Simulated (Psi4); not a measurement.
**C2F6O (SMILES FC(F)(F)OC(F)(F)F) at HF/3-21G**

Aim: the vertical ionisation energy of C2F6O at HF/3-21G, from 2 runs. 

The results are computed with Psi4 1.11.

### Step 1. Starting point

The species is C2F6O (9 atoms), meant as a singlet with charge 0. SMILES: `FC(F)(F)OC(F)(F)F`. Geometry: relaxed at PBE0-D4/def2-TZVP.

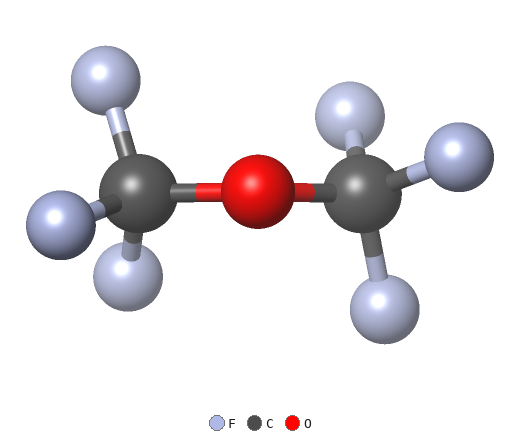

The structure, seen from a chosen angle (fluorine light blue, carbon dark grey, oxygen red).

### Step 2. The energy at HF/3-21G

Input file calc.py:

```python
import psi4

psi4.set_memory('2200 MB')
psi4.set_num_threads(1)
psi4.core.set_output_file('psi4.out', False)

molecule = psi4.geometry("""
0 1
F      2.076690    -0.384510    -0.999750
C      0.777760    -0.429490    -0.791080
F      0.159870     0.303300    -1.706270
F      0.367380    -1.682330    -0.915040
O      0.570650     0.041580     0.479900
C     -0.682950     0.436400     0.870810
F     -0.666110     0.487120     2.186080
F     -0.980110     1.637760     0.399820
F     -1.623170    -0.409820     0.475530
symmetry c1
no_reorient
no_com
""")

psi4.set_options({
    'puream': True,
    'e_convergence': 1e-09,
    'd_convergence': 1e-08,
    'scf_type': 'pk',
})

result, w = psi4.energy("hf/3-21G", return_wfn=True)
print('E =', round(result, 9))
```

Run with:

```sh
$ python calc.py
```

psi4.out:

```text
[...]
  Running in c1 symmetry.
[...]
  Nuclear repulsion =  565.577163654716742
[...]
  Multiplicity = 1
[...]
  Nalpha       = 37
  Nbeta        = 37
[...]
    Number of basis functions: 81
[...]
   @RHF iter   1:  -742.94701317478336   -5.18343e-01   9.38640e-03 DIIS/ADIIS
[...]
   @RHF iter  11:  -743.22427992737835   -2.72848e-12   3.20586e-09 DIIS
[...]
    Orbital Energies [Eh]
    ---------------------
    Doubly Occupied:
       1A    -26.269925     2A    -26.269912     3A    -26.260962
       4A    -26.260664     5A    -26.257649     6A    -26.257426
       7A    -20.604619     8A    -11.572124     9A    -11.571647
      10A     -1.812195    11A     -1.792855    12A     -1.690219
      13A     -1.689428    14A     -1.683037    15A     -1.682241
      16A     -1.536938    17A     -1.064025    18A     -0.960774
      19A     -0.918038    20A     -0.892693    21A     -0.889946
      22A     -0.862631    23A     -0.853968    24A     -0.794602
      25A     -0.751542    26A     -0.741259    27A     -0.739134
      28A     -0.730253    29A     -0.697986    30A     -0.695502
      31A     -0.689366    32A     -0.687155    33A     -0.680665
      34A     -0.680337    35A     -0.669859    36A     -0.639348
[...]
  @RHF Final Energy:  -743.22427992737835
   => Energetics <=
    Nuclear Repulsion Energy =            565.5771636547167418
    One-Electron Energy =               -2158.6673155779540139
    Two-Electron Energy =                 849.8658719958589245
    Total Energy =                       -743.2242799273783476
[...]
 Multipole Moments:
 ------------------------------------------------------------------------------------
     Multipole            Electronic (a.u.)      Nuclear  (a.u.)        Total (a.u.)
 ------------------------------------------------------------------------------------
 L = 1.  Multiply by 2.5417464519 to convert [e a0] to [Debye]
 Dipole X            :          1.5515636           -1.6156969           -0.0641333
 Dipole Y            :          0.1129007           -0.1175788           -0.0046781
 Dipole Z            :          1.3049508           -1.3588832           -0.0539323
 Magnitude           :                                                    0.0839265
[...]
```

On the terminal:

```text
E = -743.224279927
```

Wall time 3.3 s (1 thread of Intel Xeon Platinum 8259CL at 2.50GHz (Skylake/Cascade Lake), shared host); peak memory 0.26 GiB.

### Step 3. The doublet cation: energy and gradient at UHF/3-21G

Input file c2f6o.inp:

```
memory 2200 mb

molecule molecule1 {
  1 2
  F
  C 1 1.316353
  F 2 1.325271 1 109.37212
  F 2 1.324155 1 108.863 3 118.15635
  O 2 1.371201 1 106.5134 4 120.23872
  C 5 1.371206 2 120.08309 1 163.3939
  F 6 1.316355 5 106.51393 2 163.3853
  F 6 1.324161 7 108.8632 5 -120.23865
  F 6 1.325273 7 109.37174 8 -118.15587
  symmetry c1
  no_reorient
  no_com
}

set reference uhf
set puream true
set e_convergence 1e-09
set d_convergence 1e-08
set scf_type pk
set maxiter 100

result, w = gradient("hf/3-21G", return_wfn=True)
oeprop(w, "DIPOLE", "MAYER_INDICES", "LOWDIN_CHARGES")
print_variables()
```

Run with:

```sh
$ psi4 -i c2f6o.inp -o c2f6o.out -n 1
```

c2f6o.out:

```text
[...]
  Running in c1 symmetry.
[...]
  Nuclear repulsion =  565.577128226668606
[...]
  Multiplicity = 2
[...]
  Nalpha       = 37
  Nbeta        = 36
[...]
    Number of basis functions: 81
[...]
   @UHF iter   1:  -742.31043544720751    1.18233e-01   1.04241e-02 ADIIS/DIIS
[...]
   @UHF iter  17:  -742.70500470259276   -1.02318e-12   4.43963e-09 DIIS
[...]
   @S^2 Observed:                7.568266888E-01
[...]
    Orbital Energies [Eh]
    ---------------------
    Alpha Occupied:
       1A    -26.533614     2A    -26.533610     3A    -26.532182
       4A    -26.531852     5A    -26.508752     6A    -26.508544
       7A    -21.120962     8A    -11.854115     9A    -11.853628
      10A     -2.120932    11A     -2.051236    12A     -1.970683
      13A     -1.949713    14A     -1.945196    15A     -1.934608
      16A     -1.934173    17A     -1.429507    18A     -1.263369
      19A     -1.245747    20A     -1.183727    21A     -1.181692
      22A     -1.115827    23A     -1.103003    24A     -1.084289
      25A     -1.072931    26A     -1.011422    27A     -0.991585
      28A     -0.977659    29A     -0.977648    30A     -0.966114
      31A     -0.948767    32A     -0.942508    33A     -0.942462
      34A     -0.937810    35A     -0.929400    36A     -0.925464
[...]
  @UHF Final Energy:  -742.70500470259276
   => Energetics <=
    Nuclear Repulsion Energy =            565.5771282266686057
    One-Electron Energy =               -2138.0588780337802746
    Two-Electron Energy =                 829.7767451045187954
    Total Energy =                       -742.7050047025927597
  UHF NO Occupations:
  HONO-2 :   35  A 1.9989881
  HONO-1 :   36  A 1.9989074
[...]
  -Total Gradient:
     Atom            X                  Y                   Z
    ------   -----------------  -----------------  -----------------
       1        0.012831177661    -0.004598614043    -0.007397178886
       2       -0.143133646086     0.076684723500     0.092690293974
       3        0.023680306663    -0.014187885528    -0.011802353746
       4        0.023449331884    -0.014564491200    -0.012041868276
       5        0.023972920184    -0.029293387119     0.032721937473
       6        0.092518561629    -0.014822402102    -0.161800571590
       7       -0.009000554802    -0.000082475425     0.012633030053
       8       -0.012068281518     0.000644955237     0.027588172147
       9       -0.012249815612     0.000219576682     0.027408538853
[...]
 Multipole Moments:
 ------------------------------------------------------------------------------------
     Multipole            Electronic (a.u.)      Nuclear  (a.u.)        Total (a.u.)
 ------------------------------------------------------------------------------------
 L = 1.  Multiply by 2.5417464519 to convert [e a0] to [Debye]
 Dipole X            :          0.0570290           -0.3404847           -0.2834558
 Dipole Y            :         -0.0697208            0.4161673            0.3464465
 Dipole Z            :          0.0778952           -0.4649380           -0.3870427
 Magnitude           :                                                    0.5917554
[...]
```

Wall time 5.4 s (1 thread of Intel Xeon Platinum 8259CL at 2.50GHz (Skylake/Cascade Lake), shared host); peak memory 0.26 GiB.

### Step 4. Outcome

Level: HF/3-21G.

| quantity | value |
| --- | --- |
| singlet C2F6O: total energy | -743.22428 Eh |
| singlet C2F6O: dipole moment | 0.21 D |
| singlet C2F6O: HOMO energy | -16.79 eV |
| singlet C2F6O: LUMO energy | 9.17 eV |
| singlet C2F6O: HOMO–LUMO gap | 25.96 eV |
| doublet cation: total energy | -742.70500 Eh |
| doublet cation: HOMO energy (highest over α and β) | -25.09 eV |
| doublet cation: LUMO energy (lowest over α and β) | -11.57 eV |
| doublet cation: ⟨S²⟩ | 0.757 |
| doublet cation: largest force on an atom | 9.615 eV/Å |
| vertical ionisation energy (to the doublet cation) | 14.130 eV |

Removing an electron at fixed nuclei costs 14.13 eV (326 kcal/mol). The negative HOMO energy of the first species, 16.79 eV, lies 2.66 eV above that difference.
